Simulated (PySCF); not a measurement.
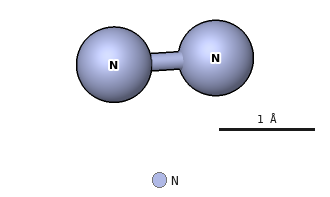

*The input geometry (ball-and-stick view, seen at a tilt).*

Bond lengths as drawn: N–N 1.12 Å.

**N₂: geometry relaxation**

System: N₂, SMILES N#N.
Method: PBE0-D3(BJ)/def2-SVP geometry optimisation, gas phase (PySCF 2.14.0).

Input file
```
{"job": {"xc": "PBE0", "basis": "def2-SVP", "d3": "d3bj", "grid": 1, "shake": 0.01, "kind": "geom"}, "charge": 0, "multiplicity": 1}
N      0.570900    -0.027670     0.000410
N     -0.553410    -0.001140    -0.012530
```

The first line tells a small driver script what to run in PySCF; the rest is the geometry in Å.

Hardware: 1 CPU thread, shared host.

Launch command:
```bash
OMP_NUM_THREADS=1 python <driver script> task.json out
```

Output
```
step   0  E = -109.31340154  max force = 0.078538
step   1  E = -109.31546816  max force = 0.000186
step   2  E = -109.31546821  max force = 0.000014
optimisation converged
```

Trajectory as extended XYZ (Å, eV, eV/Å), 3 frames, from step=0 to step=2
```
2
Properties=species:S:1:pos:R:3:forces:R:3 step=0 energy=-2974.56917
N     0.5709   -0.0277    0.0004   -4.0386   0.0948  -0.0462
N    -0.5534   -0.0011   -0.0125    4.0386  -0.0948   0.0462
2
Properties=species:S:1:pos:R:3:forces:R:3 step=1 energy=-2974.62540
N     0.5574   -0.0276    0.0004    0.0095  -0.0011   0.0006
N    -0.5399   -0.0013   -0.0125   -0.0095   0.0011  -0.0006
2
Properties=species:S:1:pos:R:3:forces:R:3 step=2 energy=-2974.62540
N     0.5574   -0.0279    0.0006   -0.0007  -0.0007   0.0004
N    -0.5399   -0.0009   -0.0127    0.0007   0.0007  -0.0004
```

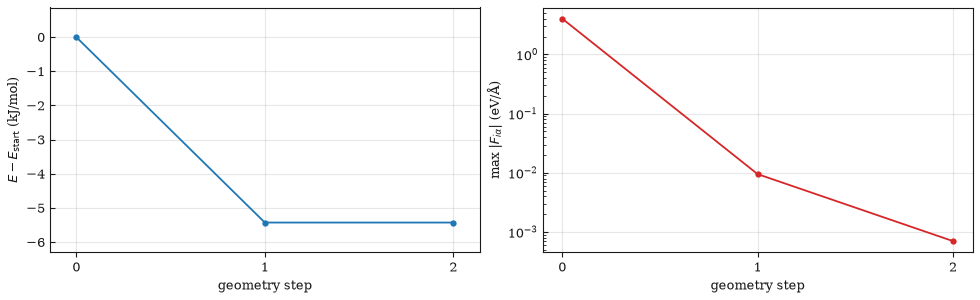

*Progress of the relaxation, step by step (steps are counted from 0).*

After 2 geometry steps the energy has fallen by 5.43 kJ/mol. Largest force component: 4 eV/Å at the start, 0.0007 eV/Å at the end. The largest moves after the best rigid fit, 0.013 Å, are those of N1 and N2. Distances before and after: N1–N2 1.125 → 1.098 Å. (Atoms are counted from 1 in the order of the input.)

Results in brief

| quantity | value |
| --- | --- |
| outcome | converged |
| total energy | −109.315468 hartree |
| dipole moment | 0.00 D |
| point group | Dinfh |
| wall time | 0.78 s |
| peak memory | 0.23 GiB |

Hardware used: one thread of Arm Neoverse V2. The machine was shared with other jobs.
